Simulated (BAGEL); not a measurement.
# MnClO3 (MnO3Cl): levels of theory compared

Wanted: a comparison of 4 runs (HF/STO-3G, HF/3-21G, B3LYP/6-31G*, RI-MP2/6-31G*) of MnClO3 (MnO3Cl). 

The results are computed with BAGEL 1.2.2.

8 further runs of the same task are left out: 8 that didn't finish. Runs told in other sessions of the task aren't counted.

## Step 1: Starting point

The species is MnClO3 (5 atoms), meant as a singlet with charge 0. SMILES: `[O]=[Mn](=[O])(=[O])[Cl]`. The shape is that of a PBE0-D4/def2-TZVP optimisation.

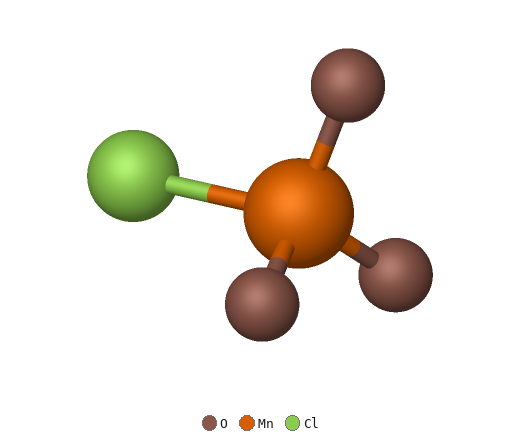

The structure, seen from a chosen angle (oxygen brown, manganese orange, chlorine green).

## Step 2: The energy at HF/STO-3G (density fitting with qzvpp-jkfit) (run 1)

Contents of hf.json:

```json
{ "bagel": [

{
  "title": "molecule",
  "basis": "sto-3g",
  "df_basis": "qzvpp-jkfit",
  "angstrom": true,
  "geometry": [
    { "atom": "O", "xyz": [   -0.552170,   -0.393040,    1.439090 ] },
    { "atom": "Mn", "xyz": [   -0.001390,   -0.140740,    0.020900 ] },
    { "atom": "O", "xyz": [    1.449920,   -0.643810,   -0.116550 ] },
    { "atom": "O", "xyz": [   -0.915550,   -0.759800,   -1.055840 ] },
    { "atom": "Cl", "xyz": [    0.019200,    1.937370,   -0.287600 ] }
  ]
},
{
  "title": "hf"
},
{
  "title": "print",
  "file": "orbitals.molden",
  "orbitals": true
}

]}
```

Launch:

```sh
BAGEL_NUM_THREADS=1 BAGEL hf.json > hf.out
```

The log of the run:

```text
* using 1 threads per process

  ===============================================================
  ===============================================================

  *** Geometry ***

  { "atom" : "O", "xyz" : [     -1.043450,     -0.742738,      2.719486 ] },
  { "atom" : "Mn", "xyz" : [     -0.002627,     -0.265960,      0.039495 ] },
  { "atom" : "O", "xyz" : [      2.739952,     -1.216625,     -0.220248 ] },
  { "atom" : "O", "xyz" : [     -1.730139,     -1.435814,     -1.995248 ] },
  { "atom" : "Cl", "xyz" : [      0.036283,      3.661099,     -0.543485 ] },

  Number of auxiliary basis functions:      623

  Since a DF basis is specified, we compute 2- and 3-index integrals:
    o Being stored without compression. Storage requirement is 0.009 GB

  Number of basis functions:       42
  Number of electrons      :       66

    * METHOD: MOLECULE                             0.30

  *** RHF ***

  === Nuclear Repulsion ===
   425.8430004408

      * DIIS with orbital gradients will be used.

  === RHF iteration (sto-3g) ===
      0      -1810.33379948          0.08952538           0.07
      1      -1800.52613721          0.12436645           0.06
      2      -1811.50462502          0.08269317           0.06
[... 51 lines of this table left out ...]
     54      -1813.53424364          0.00000001           0.06
    * SCF iteration converged.

    * Permanent dipole moment:
           (    0.007067,     0.712345,    -0.105741) a.u.

    * METHOD: HF                                   3.31

    * METHOD: PRINT                                0.00

  ===============================================================
```

It took 3.9 s on 1 thread of Arm Neoverse V2, shared host; peak memory 0.092 GiB.

## Step 3: A single-point energy at HF/3-21G (density fitting with qzvpp-jkfit) (run 2)

Contents of job.json:

```json
{ "bagel" : [

{
  "title" : "molecule",
  "basis" : "3-21g.json",
  "df_basis" : "qzvpp-jkfit",
  "angstrom" : true,
  "geometry" : [
    { "atom" : "O", "xyz" : [   -0.552170,   -0.393040,    1.439090 ] },
    { "atom" : "Mn", "xyz" : [   -0.001390,   -0.140740,    0.020900 ] },
    { "atom" : "O", "xyz" : [    1.449920,   -0.643810,   -0.116550 ] },
    { "atom" : "O", "xyz" : [   -0.915550,   -0.759800,   -1.055840 ] },
    { "atom" : "Cl", "xyz" : [    0.019200,    1.937370,   -0.287600 ] }
  ]
},
{ "title" : "hf" },
{ "title" : "print", "file" : "orbitals.molden", "orbitals" : true }

]}
```

The basis set 3-21G is read from a file made from the Basis Set Exchange's data (not shown).

Launch:

```sh
BAGEL_NUM_THREADS=1 BAGEL job.json > job.out
```

The log of the run:

```text
* using 1 threads per process

  ===============================================================
  ===============================================================

  *** Geometry ***

  { "atom" : "O", "xyz" : [     -1.043450,     -0.742738,      2.719486 ] },
  { "atom" : "Mn", "xyz" : [     -0.002627,     -0.265960,      0.039495 ] },
  { "atom" : "O", "xyz" : [      2.739952,     -1.216625,     -0.220248 ] },
  { "atom" : "O", "xyz" : [     -1.730139,     -1.435814,     -1.995248 ] },
  { "atom" : "Cl", "xyz" : [      0.036283,      3.661099,     -0.543485 ] },

  Number of auxiliary basis functions:      623

  Since a DF basis is specified, we compute 2- and 3-index integrals:
    o Being stored without compression. Storage requirement is 0.022 GB

  Number of basis functions:       67
  Number of electrons      :       66

    * METHOD: MOLECULE                             0.28

  *** RHF ***

  === Nuclear Repulsion ===
   425.8430004408

      * DIIS with orbital gradients will be used.

  === RHF iteration (3-21g.json) ===
      0      -1822.47808609          0.08113886           0.09
      1      -1812.77683742          0.19687671           0.09
      2      -1824.29526117          0.01492442           0.09
[... 76 lines of this table left out ...]
     79      -1824.35117575          0.00000001           0.09
    * SCF iteration converged.

    * Permanent dipole moment:
           (    0.008690,     0.872460,    -0.129448) a.u.

    * METHOD: HF                                   7.46

    * METHOD: PRINT                                0.01

  ===============================================================
```

It took 8.1 s on 1 thread of Arm Neoverse V2, shared host; peak memory 0.13 GiB.

Run 3 isn't shown in full; the table further down has it.

## Step 4: The energy at RI-MP2/6-31G(d) (density fitting with qzvpp-jkfit, spherical functions) (run 4)

Contents of mp2.json:

```json
{ "bagel" : [

{
  "title" : "molecule",
  "basis" : "6-31gs.json",
  "df_basis" : "qzvpp-jkfit",
  "angstrom" : true,
  "geometry" : [
    { "atom" : "O", "xyz" : [   -0.552170,   -0.393040,    1.439090 ] },
    { "atom" : "Mn", "xyz" : [   -0.001390,   -0.140740,    0.020900 ] },
    { "atom" : "O", "xyz" : [    1.449920,   -0.643810,   -0.116550 ] },
    { "atom" : "O", "xyz" : [   -0.915550,   -0.759800,   -1.055840 ] },
    { "atom" : "Cl", "xyz" : [    0.019200,    1.937370,   -0.287600 ] }
  ]
},
{
  "title" : "hf"
},
{
  "title" : "mp2",
  "ncore" : 13
}

]}
```

The basis set 6-31G* is read from a file made from the Basis Set Exchange's data (not shown).

Launch:

```sh
BAGEL_NUM_THREADS=1 BAGEL mp2.json > mp2.out
```

The log of the run:

```text
* using 1 threads per process

  ===============================================================
  ===============================================================

  *** Geometry ***

[... 29 lines left out ...]
    * SCF iteration converged.
[... 1 line left out ...]
    * Permanent dipole moment:
[... 9 lines left out ...]
      * DIIS with orbital gradients will be used.

  === RHF iteration (6-31gs.json) ===
      0      -1833.22579662          0.00000001           0.13
      1      -1833.22579662          0.00000002           0.13
      2      -1833.22579662          0.00000001           0.13
    * SCF iteration converged.

    * Permanent dipole moment:
           (    0.002557,     0.255707,    -0.037915) a.u.

  === DF-MP2 calculation ===

    * freezing 13 orbitals
    * 3-index integral transformation done
    * assembly done

      MP2 correlation energy:   -1.7044354541      0.09

      MP2 total energy:       -1834.9302320719

    * METHOD: MP2                                  0.61

  ===============================================================
```

It took 8.7 s on 1 thread of Arm Neoverse V2, shared host; peak memory 0.17 GiB.

## Step 5: All runs side by side

```csv
run,level,frozen core orbitals,energy (Eh),dipole moment (D),HOMO energy (eV),LUMO energy (eV),wall time
1,HF/STO-3G (density fitting with qzvpp-jkfit),–,-1813.534244,1.83,-10.53,1.84,3.9 s
2,HF/3-21G (density fitting with qzvpp-jkfit),–,-1824.351176,2.24,-12.81,-2.83,8.1 s
3,"B3LYP/6-31G* (density fitting with qzvpp-jkfit, spherical functions)",–,-1836.724110,0.03,-9.57,-5.58,16 s
4,"RI-MP2/6-31G* (density fitting with qzvpp-jkfit, spherical functions)",13,-1834.930232,–,–,–,8.7 s
```

## Step 6: Summary of results

| quantity | value |
| --- | --- |
| run 4: total energy | -1834.93023 Eh |
| run 4: correlation energy (13 core orbitals frozen) | -1704.4 mEh |

**Reading.** Over runs 1, 2, 3 the dipole moment (its size) runs from 0.03 D (B3LYP/6-31G*) to 2.24 D (HF/3-21G). The two ends differ in method and basis. The two dipoles point in opposite directions. Over runs 1, 2, 3 the HOMO–LUMO gap runs from 3.99 eV (B3LYP/6-31G*) to 12.37 eV (HF/STO-3G). In run 1 the basis is minimal, so the values are rough. All runs together took 36 s, the longest 16 s.
